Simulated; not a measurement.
# The band structure of MoTe₂

Two layers of MoTe₂; a = 3.439 Å in the plane. The plot shows bands computed with PBEsol (a plane-wave cutoff of 420 eV and 6 × 6 × 1 k-points). Dots are the computed points. Zero is the top of the valence band.

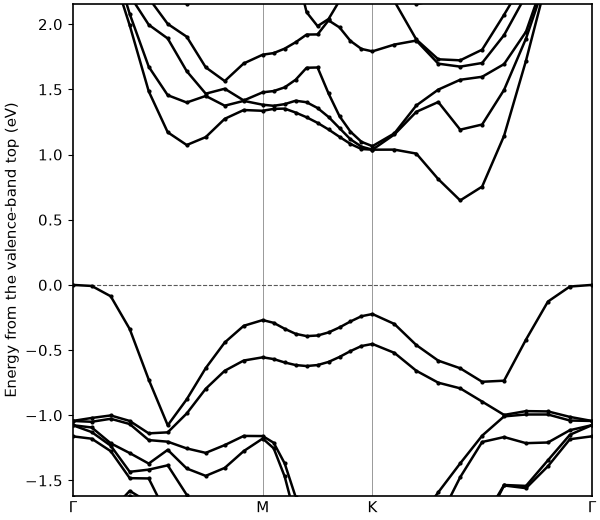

Along this path the valence-band top lies at Γ and the conduction-band bottom between K and Γ (about 40 % of the way from K). The gap between them is 0.65 eV and indirect; the smallest vertical gap is 1.26 eV, at K. Spin–orbit coupling is left out.

Cost of the run (SCF and bands, PBEsol, Te2Mo, 6 atoms, k-mesh 6×6×1, cutoff 420 eV): 18 s of wall time on 1 × NVIDIA H100 80GB HBM3 (shared by up to 6 runs) with 3 threads of AMD EPYC 7R13 (Zen 3), shared host.
